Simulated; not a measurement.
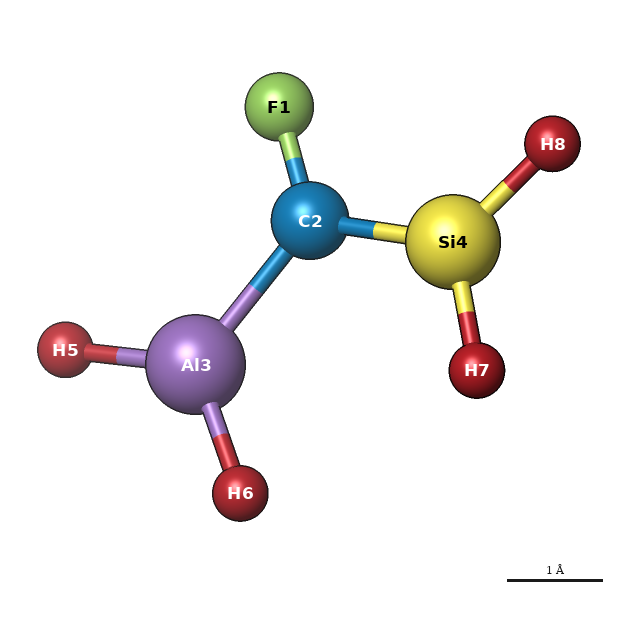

Numbered structure. Computed geometry: PBE-D4/def2-SVP optimisation. No frequency run is at hand to confirm it as a minimum.

Estimate the angles F1–C2–Al3, F1–C2–Si4, Al3–C2–Si4, C2–Al3–H5, C2–Al3–H6, H5–Al3–H6, C2–Si4–H7, C2–Si4–H8, H7–Si4–H8.

```tsv
angle	degrees
F1–C2–Al3	120.0
F1–C2–Si4	121.3
Al3–C2–Si4	118.6
C2–Al3–H5	120.4
C2–Al3–H6	116.1
H5–Al3–H6	123.6
C2–Si4–H7	116.7
C2–Si4–H8	126.3
H7–Si4–H8	117.0
```

Cost: a run of the calculation behind this (8 atoms in its input) took 64 s on 2 threads of Arm Neoverse V2. The host was shared, so the time is rough. The program was a development build.
